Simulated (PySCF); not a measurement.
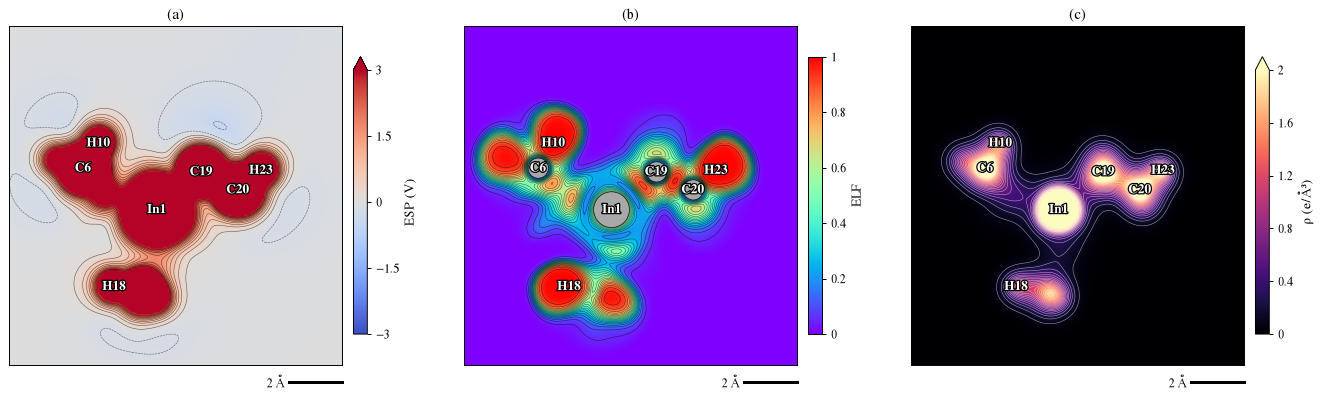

Figure. C6H17InS (In(H2S)Et3). (a) electrostatic potential; (b) electron localisation function; (c) electron density on the plane of atoms In1, C19 and C20. Grey discs cover the atomic cores in the ELF map.

Geometry: PBE0-D3(BJ)/def2-SVP; core potentials replace the inner electrons of In.

Computed with B3LYP/def2-SVPD, SCF density, gas phase, scalar-relativistic core potentials on the heavy atoms in PySCF.

```yaml
atoms:
  - { symbol: In, position_ang: [-0.0597, -0.1101, -0.2769] }
  - { symbol: S, position_ang: [0.2462, -0.2270, 2.6179] }
  - { symbol: H, position_ang: [0.8356, -1.4421, 2.5952] }
  - { symbol: H, position_ang: [1.4323, 0.4195, 2.6337] }
  - { symbol: C, position_ang: [2.1006, 0.0757, -0.6517] }
  - { symbol: C, position_ang: [2.4816, -0.0354, -2.1248] }
  - { symbol: H, position_ang: [2.6125, -0.7099, -0.0688] }
  - { symbol: H, position_ang: [2.4441, 1.0406, -0.2403] }
  - { symbol: H, position_ang: [3.5700, 0.0580, -2.2903] }
  - { symbol: H, position_ang: [2.1780, -1.0037, -2.5566] }
  - { symbol: H, position_ang: [2.0032, 0.7482, -2.7358] }
  - { symbol: C, position_ang: [-1.2882, 1.7059, -0.2154] }
  - { symbol: C, position_ang: [-0.7270, 2.8053, 0.6784] }
  - { symbol: H, position_ang: [-2.3073, 1.4276, 0.1004] }
  - { symbol: H, position_ang: [-1.3824, 2.0716, -1.2527] }
  - { symbol: H, position_ang: [-1.3430, 3.7225, 0.6632] }
  - { symbol: H, position_ang: [-0.6702, 2.4896, 1.7348] }
  - { symbol: H, position_ang: [0.2920, 3.1024, 0.3782] }
  - { symbol: C, position_ang: [-1.0036, -2.0913, -0.3488] }
  - { symbol: C, position_ang: [-2.2505, -2.2122, 0.5187] }
  - { symbol: H, position_ang: [-0.2480, -2.8425, -0.0613] }
  - { symbol: H, position_ang: [-1.2485, -2.3082, -1.4030] }
  - { symbol: H, position_ang: [-2.7147, -3.2135, 0.4644] }
  - { symbol: H, position_ang: [-2.0373, -2.0227, 1.5853] }
  - { symbol: H, position_ang: [-3.0258, -1.4846, 0.2267] }
```

Question: Read the bonding off the picture.

Answer: Atoms in the plane: In, C and H. C–C (1.52 Å): ρ at the midpoint is about 1.6 e/Å³; the ELF peaks at about 0.95 between the atoms (a shared electron pair). C–In (2.20 Å): ρ is about 0.61 e/Å³ halfway; the ELF peaks at about 0.90 in the valence shell of C, 0.7 Å from its nucleus, and drops to about 0.15 between the two atoms. C–H (1.10 Å): ρ is about 1.9 e/Å³ halfway; the ELF climbs to about 1 towards the hydrogen, as it does in any bond to H: a covalent bond by its length. Outside the dense part of the molecule the potential is most negative (−0.4 V) near C19.

The TDDFT B3LYP/def2-SVPD run behind this (25 atoms in its input) took 4.6 min of wall time on one thread of AMD EPYC, with a peak memory of 1.5 GiB. The host was shared with other jobs, which can slow a run.
